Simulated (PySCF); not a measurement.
C6H12FNSi

```csv
atom,x (Å),y (Å),z (Å)
C,-1.6912,1.2001,-1.1276
Si,-1.4922,-0.0582,0.2837
C,-2.4174,-1.6673,-0.1223
C,0.3644,-0.4723,0.5068
C,1.2166,0.7594,0.7791
C,2.6920,0.3912,0.9694
F,3.4216,1.5139,1.3153
C,3.2330,-0.1796,-0.2520
N,3.6286,-0.6241,-1.2267
H,-2.7387,1.3626,-1.3620
H,-1.2643,2.1645,-0.8680
H,-1.2029,0.8585,-2.0365
H,-1.9921,0.5166,1.5465
H,-3.4728,-1.4766,-0.2885
H,-2.0247,-2.1384,-1.0188
H,-2.3396,-2.3875,0.6860
H,0.4863,-1.1784,1.3303
H,0.7415,-0.9723,-0.3877
H,0.8801,1.2671,1.6848
H,1.1423,1.4646,-0.0508
H,2.8206,-0.3270,1.7933
```

Geometry: GFN2-xTB.

Computed with PBE0/pcSseg-1, SCF density, gas phase, non-relativistic in PySCF.

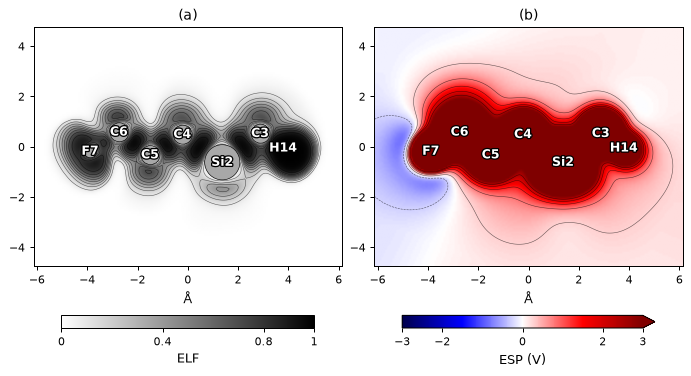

Figure 1. (a) electron localisation function; (b) electrostatic potential on the plane of atoms Si2, C3 and H14. Grey discs cover the atomic cores in the ELF map.

Q: What does the map show?

A:
- Atoms in the plane: Si, C, F and H.
- C–F (1.38 Å): the ELF peaks at about 0.85 between the atoms: a polar covalent bond.
- C–Si (1.90 Å): the ELF peaks at about 0.95 between the atoms; localised, covalent bonding.
- C–H (1.09 Å): the ELF climbs to about 1 towards the hydrogen, as it does in any bond to H: an ordinary covalent bond to hydrogen.
- C–C (1.52 Å): the ELF peaks at about 0.95 between the atoms (a shared electron pair).
- The ELF also peaks beside F7, away from the bonds: lone-pair regions.
- In this plane, outside the dense part of the molecule, the potential is most negative (−0.8 V) near F7.

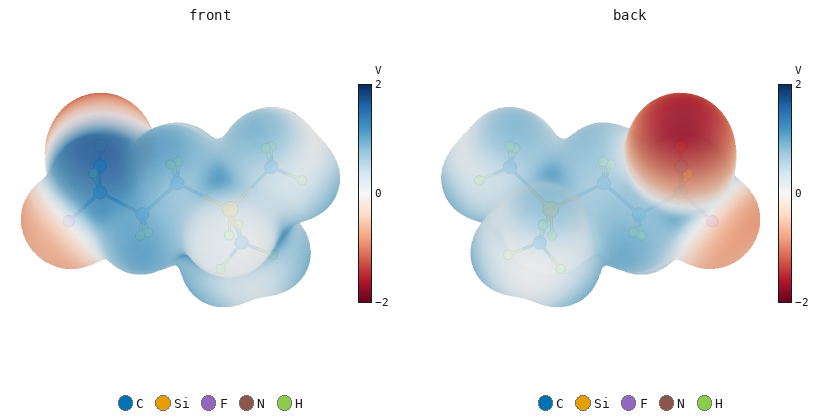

Figure 2. The molecular electrostatic potential painted on the density surface at 0.002 e/bohr³, seen from the front and from behind; the colour scale runs from red (negative) to blue (positive).

Q: Where is the surface potential most negative and most positive?

A: The most negative region (about −1.7 V) lies over N9, the most positive (about +1.5 V) over H21. N9 is a likely acceptor of a hydrogen bond.

Time and hardware: the PBE0/pcSseg-1 NMR shielding run behind this (21 atoms in its input) took 1.8 min (wall time) on one thread of Arm Neoverse N1, with a peak memory of 0.88 GiB. The host was shared with other jobs.
